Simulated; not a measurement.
# Run report: GeHO2, geometry relaxation

The run: geometry relaxation of GeHO2, multiplicity 2. Method and program: wB97X-V/def2-SVP, UKS.

Figures and captions count atoms from 1; the log counts them from 0 in places.

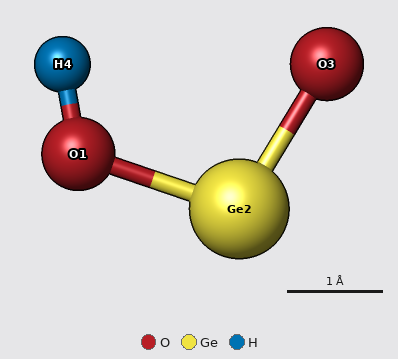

Figure 1. The input geometry (ball-and-stick view, seen at a tilt; atoms are numbered from 1 in the order of the input). Sticks mark near contacts. Bond lengths as drawn: Ge–O 1.79 Å and H–O 0.96 Å.

**The input**
```yaml
crystal:
  periodic: [false, false, false]
  atoms:
    - {symbol: O, position_ang: [-1.341000, -0.099500, -0.377400]}
    - {symbol: Ge, position_ang: [-0.316400, -0.895800, 0.855300]}
    - {symbol: O, position_ang: [1.281900, -0.142300, 0.570200]}
    - {symbol: H, position_ang: [-0.940900, 0.550800, -0.961500]}
basis:
  gaussian: {orbitals: def2-SVP}
hamiltonian: {xc: {name: wB97X-V}}
total_charge: 0
relax: {}
magnetization: {spin_polarized: true, initial_magnetization: 1}
```

Machine: 1 thread of Arm Neoverse V2, 24 GiB of memory available, shared host.

Launch command:
```bash
dft run run.yaml --threads 1 --pin off --max-ram 3480MiB --events-out events.jsonl --progress --plain --runs-dir runs
```

**Output**
```
The last accepted step is kept in runs//last_step.txt (removed where the run ends without a failure and the disk answers)
Functional definition: wB97X-V
  name "wB97X-V"
  parameter omega = 0.3/bohr
  parameter cx = 0.167
  parameter cx1 = 0.603
  parameter cx2 = 1.194
  parameter css0 = 0.556
  parameter css1 = -0.257
  parameter cos0 = 1.219
  parameter cos1 = -1.850
  parameter b = 6.0
  parameter c = 0.01
  exchange = spin_sum(e_x_unif_sr(omega)*poly(b97_u_x, 1 - cx, cx1, cx2)) + cx*exact_x_sr(omega) + exact_x_lr(omega)
  correlation = spin_sum(e_c_pw_same_spin*poly(b97_u_same, css0, css1))
      + integral(e_c_pw_opposite_spin*poly(b97_u_opposite, cos0, cos1)) + vv10(b, c)
669 factors; integrals over basis functions are off by at most 2.3e-4 eV
163 factors; integrals over basis functions are off by at most 1.2e-6 eV
mean field evaluation 1: about -60599.4096 eV, gradient 4.9e1 eV
mean field evaluation 2: about -60560.7527 eV, gradient 1.0e2 eV
mean field evaluation 4: about -60609.5622 eV, gradient 8.5e0 eV
mean field evaluation 8: about -60610.1910 eV, gradient 7.6e-1 eV
mean field evaluation 16: about -60610.3159 eV, gradient 3.8e-2 eV
mean field evaluation 32: about -60610.2261 eV, gradient 1.1e0 eV
mean field -60610.31595766 eV, -2227.3880282965 hartree, gradient 1.5e-5 eV, S^2 0.758610; 4 other end points of the search recorded, 0 dependent functions left out
the calculation of the forces begins
reference -60610.31595650 eV, -2227.3880282535 hartree; 25, 24 occupied and 40, 41 virtual orbitals, 669 factors
relax step   1: F+E_penalty+E_count = -60610.31595766 eV  Δ(F+E_penalty+E_count) = +0.000e0 eV  max|allowed force component| = 5.403e-1 eV/Å  Δτ_max = 0.0000 Å  (101 SCF iters, accepted)
these checks for a lower state are left out or cut short: starts, cluster_reference, orbital_swaps, neighbouring_geometries, increment
669 factors; integrals over basis functions are off by at most 2.2e-4 eV
163 factors; integrals over basis functions are off by at most 1.1e-6 eV
mean field -60610.32860763 eV, -2227.3884931741 hartree, gradient 2.2e-5 eV, S^2 0.758673; 0 other end points of the search recorded, 0 dependent functions left out
the calculation of the forces begins
reference -60610.32860647 eV, -2227.3884931314 hartree; 25, 24 occupied and 40, 41 virtual orbitals, 669 factors
relax step   2: F+E_penalty+E_count = -60610.32860763 eV  Δ(F+E_penalty+E_count) = -1.265e-2 eV  max|allowed force component| = 2.623e-1 eV/Å  Δτ_max = 0.0381 Å  (64 SCF iters, accepted)
these checks for a lower state are left out or cut short: starts, cluster_reference, orbital_swaps, neighbouring_geometries, increment
669 factors; integrals over basis functions are off by at most 2.2e-4 eV
163 factors; integrals over basis functions are off by at most 1.1e-6 eV
mean field -60610.33343776 eV, -2227.3886706782 hartree, gradient 2.4e-5 eV, S^2 0.759312; 0 other end points of the search recorded, 0 dependent functions left out
the calculation of the forces begins
reference -60610.33343662 eV, -2227.3886706361 hartree; 25, 24 occupied and 40, 41 virtual orbitals, 669 factors
relax step   3: F+E_penalty+E_count = -60610.33343776 eV  Δ(F+E_penalty+E_count) = -4.830e-3 eV  max|allowed force component| = 1.358e-1 eV/Å  Δτ_max = 0.0221 Å  (65 SCF iters, accepted)
these checks for a lower state are left out or cut short: starts, cluster_reference, orbital_swaps, neighbouring_geometries, increment
669 factors; integrals over basis functions are off by at most 2.2e-4 eV
163 factors; integrals over basis functions are off by at most 1.1e-6 eV
mean field -60610.33476611 eV, -2227.3887194942 hartree, gradient 2.0e-5 eV, S^2 0.761688; 0 other end points of the search recorded, 0 dependent functions left out
the calculation of the forces begins
reference -60610.33476501 eV, -2227.3887194538 hartree; 25, 24 occupied and 40, 41 virtual orbitals, 669 factors
relax step   4: F+E_penalty+E_count = -60610.33476611 eV  Δ(F+E_penalty+E_count) = -1.328e-3 eV  max|allowed force component| = 1.333e-1 eV/Å  Δτ_max = 0.0341 Å  (61 SCF iters, accepted)
these checks for a lower state are left out or cut short: starts, cluster_reference, orbital_swaps, neighbouring_geometries, increment
669 factors; integrals over basis functions are off by at most 2.3e-4 eV
163 factors; integrals over basis functions are off by at most 1.1e-6 eV
mean field evaluation 64: about -60610.3307 eV, gradient 8.0e-2 eV
mean field -60610.33884438 eV, -2227.3888693678 hartree, gradient 2.6e-5 eV, S^2 0.762857; 0 other end points of the search recorded, 0 dependent functions left out
the calculation of the forces begins
reference -60610.33884330 eV, -2227.3888693280 hartree; 25, 24 occupied and 40, 41 virtual orbitals, 669 factors
relax step   5: F+E_penalty+E_count = -60610.33884438 eV  Δ(F+E_penalty+E_count) = -4.078e-3 eV  max|allowed force component| = 2.105e-1 eV/Å  Δτ_max = 0.0436 Å  (61 SCF iters, accepted)
these checks for a lower state are left out or cut short: starts, cluster_reference, orbital_swaps, neighbouring_geometries, increment
669 factors; integrals over basis functions are off by at most 3.1e-4 eV
163 factors; integrals over basis functions are off by at most 1.1e-6 eV
mean field -60610.34229942 eV, -2227.3889963381 hartree, gradient 3.0e-5 eV, S^2 0.764365; 0 other end points of the search recorded, 0 dependent functions left out
the calculation of the forces begins
reference -60610.34229838 eV, -2227.3889962999 hartree; 25, 24 occupied and 40, 41 virtual orbitals, 669 factors
relax step   6: F+E_penalty+E_count = -60610.34229942 eV  Δ(F+E_penalty+E_count) = -3.455e-3 eV  max|allowed force component| = 9.084e-2 eV/Å  Δτ_max = 0.0631 Å  (61 SCF iters, accepted)
these checks for a lower state are left out or cut short: starts, cluster_reference, orbital_swaps, neighbouring_geometries, increment
669 factors; integrals over basis functions are off by at most 3.4e-4 eV
163 factors; integrals over basis functions are off by at most 1.1e-6 eV
mean field -60610.34290272 eV, -2227.3890185089 hartree, gradient 1.4e-5 eV, S^2 0.764429; 0 other end points of the search recorded, 0 dependent functions left out
the calculation of the forces begins
reference -60610.34290171 eV, -2227.3890184718 hartree; 25, 24 occupied and 40, 41 virtual orbitals, 669 factors
relax step   7: F+E_penalty+E_count = -60610.34290272 eV  Δ(F+E_penalty+E_count) = -6.033e-4 eV  max|allowed force component| = 4.769e-2 eV/Å  Δτ_max = 0.0238 Å  (64 SCF iters, accepted)
these checks for a lower state are left out or cut short: starts, cluster_reference, orbital_swaps, neighbouring_geometries, increment
669 factors; integrals over basis functions are off by at most 3.2e-4 eV
163 factors; integrals over basis functions are off by at most 1.1e-6 eV
mean field -60610.34318343 eV, -2227.3890288248 hartree, gradient 1.0e-5 eV, S^2 0.764479; 0 other end points of the search recorded, 0 dependent functions left out
the calculation of the forces begins
reference -60610.34318240 eV, -2227.3890287872 hartree; 25, 24 occupied and 40, 41 virtual orbitals, 669 factors
relax step   8: F+E_penalty+E_count = -60610.34318343 eV  Δ(F+E_penalty+E_count) = -2.807e-4 eV  max|allowed force component| = 7.600e-3 eV/Å  Δτ_max = 0.0223 Å  (63 SCF iters, accepted)
669 factors; integrals over basis functions are off by at most 3.2e-4 eV
163 factors; integrals over basis functions are off by at most 1.1e-6 eV
mean field evaluation 96: about -60610.0317 eV, gradient 6.2e0 eV
```

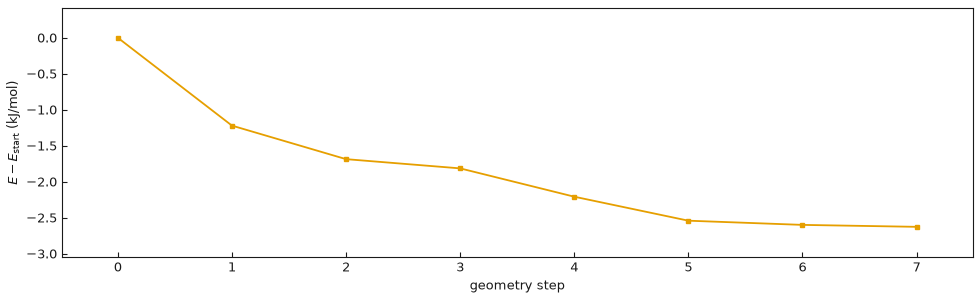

Figure 2. Progress of the relaxation, step by step (the first geometry is step 0 here and step 1 in the log).

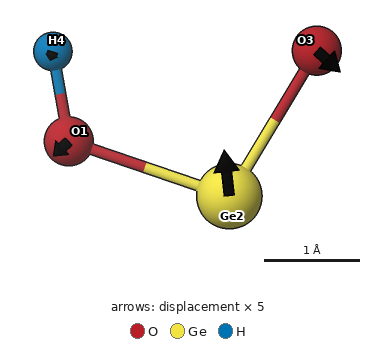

Figure 3. The starting structure with the displacements as black arrows, magnified 5 times (ball-and-stick view, seen on its broad side). The two geometries are laid on each other by the best rigid fit. Over 7 geometry steps the energy falls by 2.63 kJ/mol. Largest force component: 0.54 eV/Å at the start, 0.0076 eV/Å at the end. Ge2 moves most after the best rigid fit: 0.10 Å. Largest moves by element: Ge 0.10 Å, O 0.07 Å, H 0.02 Å. Distances before and after: Ge2–O3 1.790 → 1.702 Å, O1–Ge2 1.790 → 1.774 Å, O1–H4 0.961 → 0.969 Å. Among the angles that change: O1–Ge2–O3 102.4° → 111.0°, Ge2–O1–H4 118.8° → 112.7°. (Atoms are counted from 1 in the order of the input.)

```
mean field -60610.34318343 eV, -2227.3890288248 hartree, gradient 1.0e-5 eV, S^2 0.764479; 5 other end points of the search recorded, 0 dependent functions left out
the calculation of the forces begins
reference -60610.34318240 eV, -2227.3890287872 hartree; 25, 24 occupied and 40, 41 virtual orbitals, 669 factors
Total energy: -60610.34318240 eV, -2227.3890287872 hartree
Atom 0 at    -1.386467    -0.112239    -0.379520 Å, force    -0.002018    -0.003066     0.002663 eV/Å
Atom 1 at    -0.269043    -0.828770     0.797773 Å, force     0.007600     0.001143     0.001371 eV/Å
Atom 2 at     1.296710    -0.185045     0.622304 Å, force    -0.003315    -0.003896     0.003161 eV/Å
Atom 3 at    -0.957601     0.539254    -0.953957 Å, force    -0.002267     0.005819    -0.007195 eV/Å
Dipole moment:    -0.262471     0.001277    -0.091545 e Å
```

**Trajectory as extended XYZ (Å, eV, eV/Å), 8 frames, from step=1 to step=8**
```
4
Properties=species:S:1:pos:R:3:forces:R:3 step=1 energy=-60610.31596
O    -1.3410   -0.0995   -0.3774    0.0116  -0.3894   0.4340
Ge   -0.3164   -0.8958    0.8553    0.2866   0.4098  -0.3541
O     1.2819   -0.1423    0.5702   -0.5403  -0.2067   0.0426
H    -0.9409    0.5508   -0.9615    0.2421   0.1863  -0.1225
4
Properties=species:S:1:pos:R:3:forces:R:3 step=2 energy=-60610.32861
O    -1.3342   -0.1038   -0.3716   -0.0708  -0.1136   0.1031
Ge   -0.3212   -0.8986    0.8576    0.2204   0.2172  -0.1661
O     1.2525   -0.1320    0.5482   -0.2623  -0.1250   0.0492
H    -0.9135    0.5476   -0.9476    0.1127   0.0215   0.0139
4
Properties=species:S:1:pos:R:3:forces:R:3 step=3 energy=-60610.33344
O    -1.3370   -0.1057   -0.3686   -0.1105   0.0285  -0.0725
Ge   -0.3205   -0.8953    0.8530    0.1358   0.0585  -0.0163
O     1.2363   -0.1278    0.5387   -0.0513  -0.0517   0.0384
H    -0.8952    0.5421   -0.9365    0.0260  -0.0353   0.0504
4
Properties=species:S:1:pos:R:3:forces:R:3 step=4 energy=-60610.33477
O    -1.3698   -0.1086   -0.3779    0.1113  -0.0540   0.0979
Ge   -0.3117   -0.8744    0.8336    0.0808   0.0586  -0.0371
O     1.2449   -0.1327    0.5466   -0.1333  -0.0733   0.0354
H    -0.8798    0.5289   -0.9158   -0.0587   0.0687  -0.0962
4
Properties=species:S:1:pos:R:3:forces:R:3 step=5 energy=-60610.33884
O    -1.3715   -0.1102   -0.3767   -0.0197   0.0065  -0.0140
Ge   -0.2992   -0.8589    0.8208    0.2105   0.0184   0.0519
O     1.2692   -0.1526    0.5769   -0.1766  -0.0768   0.0244
H    -0.9150    0.5349   -0.9345   -0.0142   0.0518  -0.0623
4
Properties=species:S:1:pos:R:3:forces:R:3 step=6 energy=-60610.34230
O    -1.3787   -0.1111   -0.3784    0.0218   0.0322  -0.0274
Ge   -0.2696   -0.8352    0.8049   -0.0274   0.0536  -0.0693
O     1.2978   -0.1852    0.6227    0.0074  -0.0026   0.0058
H    -0.9659    0.5447   -0.9626   -0.0019  -0.0831   0.0908
4
Properties=species:S:1:pos:R:3:forces:R:3 step=7 energy=-60610.34290
O    -1.3927   -0.1126   -0.3805    0.0477   0.0138  -0.0008
Ge   -0.2604   -0.8193    0.7898   -0.0150  -0.0022  -0.0015
O     1.3087   -0.1953    0.6380   -0.0188   0.0046  -0.0123
H    -0.9720    0.5404   -0.9607   -0.0138  -0.0163   0.0146
4
Properties=species:S:1:pos:R:3:forces:R:3 step=8 energy=-60610.34318
O    -1.3865   -0.1122   -0.3795   -0.0020  -0.0031   0.0027
Ge   -0.2690   -0.8288    0.7978    0.0076   0.0011   0.0014
O     1.2967   -0.1850    0.6223   -0.0033  -0.0039   0.0032
H    -0.9576    0.5393   -0.9540   -0.0023   0.0058  -0.0072
```

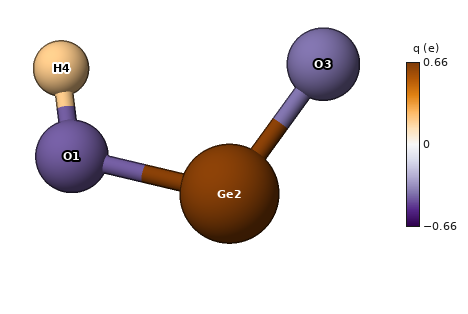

Figure 4. Mulliken charges, as the colour of each atom (ball-and-stick view, seen at a tilt; atoms are numbered from 1 in the order of the input). By element: O −0.43 to −0.40, Ge +0.63 and H +0.20 e.

**Results in brief**

| quantity | value |
| --- | --- |
| outcome | converged |
| total energy | −2227.389029 hartree |
| basis functions | 65 |
| largest force | 0.010 eV/Å |
| ⟨S²⟩ | 0.764 |
| SCF solution under orbital rotations | stable |
| dipole moment | 1.34 D |
| wall time | 81 s |
| peak memory | 0.25 GiB |
